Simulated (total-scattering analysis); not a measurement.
# Who sits next to whom in liquid Cu₂₀Ni₈₀?

Liquid Cu₂₀Ni₈₀ at 1990 K, in a periodic box of 600 atoms; classical molecular dynamics, EAM Cu-Ni potential (Onat and Durukanoglu, J. Phys.: Condens. Matter 26, 035404 (2014)). The density is 7.51 g/cm³. All curves are averages over 8.4 ps. How it was made: 600 atoms placed at random at 7.89 g/cm³, melted at 2330 K for 8 ps, cooled at 100 K/ps. Whether it lies above its melting point isn't tested.

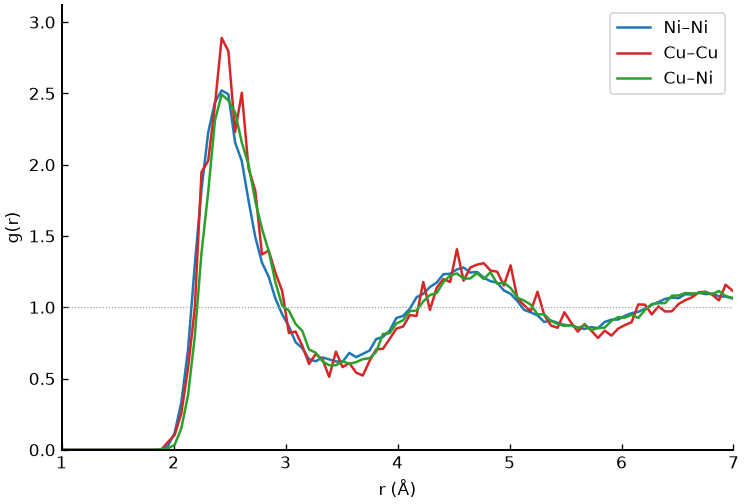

The Ni–Ni curve has its first peak at 2.43 Å and its first minimum at 3.48 Å. Counting up to there gives 10.15 Ni atoms around each Ni. g(r) doesn't fall to zero there (it stays at 0.64), so the count depends somewhat on where the shell is taken to end. At larger r the curves settle towards 1, since the order is only local. Where g is still large at the end of a shell, the count depends much on where that end is set.

| pair a–b | first peak (Å) | end of the first shell (Å) | g there | b around a | a around b |
| --- | --- | --- | --- | --- | --- |
| Ni–Ni | 2.43 | 3.48 | 0.64 | 10.15 | 10.15 |
| Cu–Cu | 2.45 | 3.62 | 0.56 | 2.89 | 2.89 |
| Cu–Ni | 2.45 | 3.46 | 0.60 | 10.22 | 2.56 |

Values given without a source come from calculations.

Measured cost: 14 s on 1 thread of Arm Neoverse V2, shared host (LAMMPS, dynamics of 13287 steps in all, CuNi4, 600 atoms).
